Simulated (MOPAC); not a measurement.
Geometry relaxation of As2 (charge +1)

- system: As2, charge +1, multiplicity 2
- method: MNDO, unrestricted (MOPAC 23.2.5)

The geometry was optimised with MNDO.

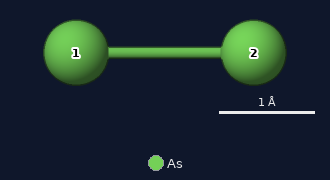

The structure as given in the input (ball-and-stick view, seen on its broad side; atoms are numbered from 1 in the order of the input). Bond lengths as drawn: As–As 1.87 Å.

Input (mol.mop)
```
mndo charge=1 doublet cycles=300 disp gnorm=0.05 aux(precision=6) t=10m threads=1
As2 charge 1

As     0.007864 +1     0.009858 +1     0.103895 +1
As    -0.013874 +1    -0.005764 +1     1.975648 +1
```

Run on 1 thread of Arm Neoverse N1, 98 GiB of memory available, shared host.

Launch command:
```bash
mopac mol.mop
```

What the program printed
```
MOPAC v23.2.5
MNDO CALCULATION RESULTS

 *  MNDO       - The MNDO Hamiltonian to be used
 *  DOUBLET    - SPIN STATE DEFINED AS A DOUBLET
 *
 *
 *
 *                 CHARGE ON SYSTEM = +1
 *
 *
 *
 *  THREADS=1  - MULTI-THREADING NOT USED
 *  CYCLES=    - DO A MAXIMUM OF 300 STEPS
 *  GNORM      - EXIT WHEN GRADIENT NORM DROPS BELOW 0.050
 *  AUX        - OUTPUT AUXILIARY INFORMATION
 *  DISP       - PRINT DISPERSION AND HYDROGEN BOND ENERGIES
mndo charge=1 doublet cycles=300 disp gnorm=0.05 aux(precision=6) t=10m threads=1
 As2 charge 1

   ATOM   CHEMICAL          X               Y               Z
  NUMBER   SYMBOL      (ANGSTROMS)     (ANGSTROMS)     (ANGSTROMS)

     1      As          0.00786400  *   0.00985800  *   0.10389500  *
     2      As         -0.01387400  *  -0.00576400  *   1.97564800  *

          CARTESIAN COORDINATES

    NO.       ATOM           X           Y           Z

     1        As          0.0079      0.0099      0.1039
     2        As         -0.0139     -0.0058      1.9756

           Empirical Formula: As2  =     2 atoms

      MOLECULAR POINT GROUP   :   D*h

 DOUBLET STATE CALCULATION

          UHF CALCULATION, NO. OF ALPHA ELECTRONS =    5
                           NO. OF BETA  ELECTRONS =    4

          Geometry optimization using EF

          DIAGONAL MATRIX USED AS START HESSIAN
```

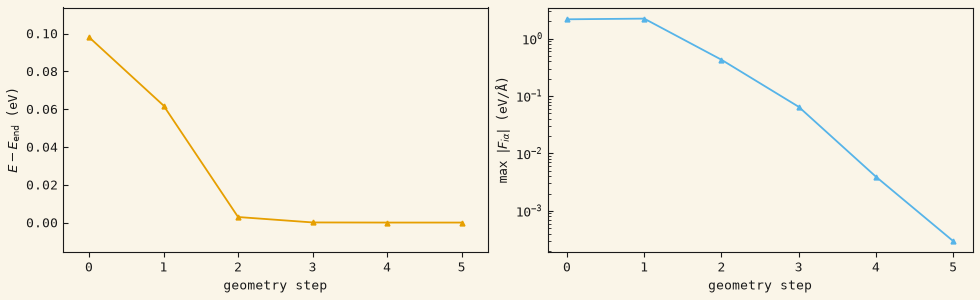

Progress of the relaxation, step by step (steps are counted from 0).

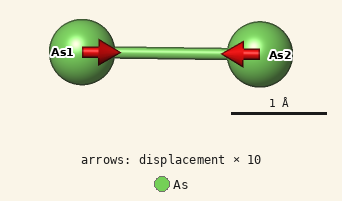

The starting structure with the displacements as red arrows, magnified 10 times (ball-and-stick view, seen at a tilt). The two geometries are laid on each other by the best rigid fit. After 5 geometry steps the energy has fallen by 0.098 eV. Largest force component: 2.2 eV/Å at the start, 0.0003 eV/Å at the end. The largest moves after the best rigid fit, 0.042 Å, are those of As1 and As2. Among the contacts that change: As1–As2 1.872 → 1.789 Å. (Atoms are counted from 1 in the order of the input.)

```
 CYCLE:     1 TIME:   0.000 TIME LEFT: 10.00M  GRAD.:    70.922 HEAT:  289.5473
 CYCLE:     2 TIME:   0.000 TIME LEFT: 10.00M  GRAD.:    72.865 HEAT:  288.7131
 CYCLE:     3 TIME:   0.000 TIME LEFT: 10.00M  GRAD.:    13.995 HEAT:  287.3534
 CYCLE:     4 TIME:   0.000 TIME LEFT: 10.00M  GRAD.:     2.118 HEAT:  287.2873
 CYCLE:     5 TIME:   0.000 TIME LEFT: 10.00M  GRAD.:     0.128 HEAT:  287.2858
 CYCLE:     6 TIME:   0.000 TIME LEFT: 10.00M  GRAD.:     0.010 HEAT:  287.2858

     GRADIENT =  0.00972 IS LESS THAN CUTOFF =  0.05000

 -------------------------------------------------------------------------------
 mndo charge=1 doublet cycles=300 disp gnorm=0.05 aux(precision=6) t=10m threads=1
 As2 charge 1

     GEOMETRY OPTIMISED USING EIGENVECTOR FOLLOWING (EF).
     SCF FIELD WAS ACHIEVED

                              MNDO CALCULATION

          FINAL HEAT OF FORMATION =        287.28582 KCAL/MOL =    1202.00385 KJ/MOL

          TOTAL ENERGY            =      -5443.46061 KCAL/MOL = ELECTRONIC ENERGY + CORE-CORE REPULSION
          ENERGY OF ATOMS         =       5730.74642 KCAL/MOL
                              SUM =        287.28582 KCAL/MOL
          DISPERSION ENERGY       =          0.00000 KCAL/MOL
                              SUM =        287.28582 KCAL/MOL = FINAL HEAT OF FORMATION

          TOTAL ENERGY            =       -236.05079 EV
          ELECTRONIC ENERGY       =       -369.87557 EV
          CORE-CORE REPULSION     =        133.82478 EV
          COSMO AREA              =         86.41 SQUARE ANGSTROMS
          COSMO VOLUME            =         72.12 CUBIC ANGSTROMS

          GRADIENT NORM           =          0.00972          =       0.00688 PER ATOM
          IONIZATION POTENTIAL    =         16.396132 EV
          ALPHA SOMO LUMO (EV)    =        -16.396 -9.340
          BETA  SOMO LUMO (EV)    =        -17.531-10.733
          NO. OF ALPHA ELECTRONS  =          5
          NO. OF BETA  ELECTRONS  =          4
          MOLECULAR WEIGHT        =        149.8432         POINT GROUP:  D*h

          MOLECULAR DIMENSIONS (Angstroms)

            Atom       Atom       Distance
           As     2   As     1     1.78870
           As     2   As     1     0.00000
           As     1   As     2     0.00000

          SCF CALCULATIONS        =          8

          WALL-CLOCK TIME         =      0.016 SECONDS
          COMPUTATION TIME        =      0.015 SECONDS

   ATOM   CHEMICAL          X               Y               Z
  NUMBER   SYMBOL      (ANGSTROMS)     (ANGSTROMS)     (ANGSTROMS)

     1      As          0.00767424  *   0.00964738  *   0.14551647  *
     2      As         -0.01368424  *  -0.00555338  *   1.93402653  *

                             CARTESIAN COORDINATES

   1   As        0.007674241     0.009647380     0.145516470
   2   As       -0.013684241    -0.005553380     1.934026530

           Empirical Formula: As2  =     2 atoms

      MOLECULAR POINT GROUP   :   D*h

          ALPHA EIGENVALUES
 -25.60522 -21.39887 -17.71696 -17.71696 -16.39613  -9.33952  -8.46427  -8.46427

           BETA EIGENVALUES
 -25.33817 -20.52422 -17.53136 -17.53136 -10.73346  -8.63784  -8.29504  -8.29504

              NET ATOMIC CHARGES AND DIPOLE CONTRIBUTIONS

  ATOM NO.   TYPE          CHARGE      No. of ELECS.   s-Pop       p-Pop
    1         As           0.500000        4.5000     1.82170     2.67830
    2         As           0.500000        4.5000     1.82170     2.67830
 DIPOLE           X         Y         Z       TOTAL
 POINT-CHG.    -0.000    -0.000     0.000     0.000
 HYBRID         0.000     0.000    -0.000     0.000
 SUM           -0.000    -0.000     0.000     0.000

          ATOMIC ORBITAL ELECTRON POPULATIONS

     Atom    s        px        py        pz
    1 As   1.82170   0.99995   0.99998   0.67837
    2 As   1.82170   0.99995   0.99998   0.67837

                    (SZ)    =    0.500000
                    (S**2)  =    0.756162

          ATOMIC ORBITAL SPIN POPULATIONS

    Atom   Total    s     px     py     pz
         Atomic
    1 As  0.5000  0.072  0.000  0.000  0.428
    2 As  0.5000  0.072  0.000  0.000  0.428

 *                    *
 * JOB ENDED NORMALLY *
 *                    *

 TOTAL JOB TIME:             0.02 SECONDS

 == MOPAC DONE ==
```

Trajectory as extended XYZ (Å, eV, eV/Å), 6 frames, from step=0 to step=5
```
2
Properties=species:S:1:pos:R:3:forces:R:3 step=0 energy=12.55596
As    0.0079    0.0099    0.1039   -0.0252  -0.0181   2.1744
As   -0.0139   -0.0058    1.9756    0.0252   0.0181  -2.1744
2
Properties=species:S:1:pos:R:3:forces:R:3 step=1 energy=12.51979
As    0.0075    0.0094    0.1746    0.0279   0.0196  -2.2340
As   -0.0135   -0.0053    1.9049   -0.0279  -0.0196   2.2340
2
Properties=species:S:1:pos:R:3:forces:R:3 step=2 energy=12.46082
As    0.0077    0.0097    0.1388   -0.0046  -0.0034   0.4291
As   -0.0137   -0.0056    1.9408    0.0046   0.0034  -0.4291
2
Properties=species:S:1:pos:R:3:forces:R:3 step=3 energy=12.45796
As    0.0077    0.0096    0.1445   -0.0006  -0.0005   0.0649
As   -0.0137   -0.0056    1.9350    0.0006   0.0005  -0.0649
2
Properties=species:S:1:pos:R:3:forces:R:3 step=4 energy=12.45789
As    0.0077    0.0096    0.1456    0.0001   0.0001  -0.0039
As   -0.0137   -0.0056    1.9340   -0.0001  -0.0001   0.0039
2
Properties=species:S:1:pos:R:3:forces:R:3 step=5 energy=12.45789
As    0.0077    0.0096    0.1455    0.0000   0.0000   0.0003
As   -0.0137   -0.0056    1.9340    0.0000   0.0000  -0.0003
```

Results in brief

- outcome: converged
- total energy: −8.674707 hartree
- dispersion energy: 0.000000 hartree
- heat of formation: 287.29 kcal/mol
- basis functions: 8
- largest force: 0.000 eV/Å
- ⟨S²⟩: 0.756
- peak memory: 0.072 GiB

Notes

MOPAC's energies along a path are heats of formation.
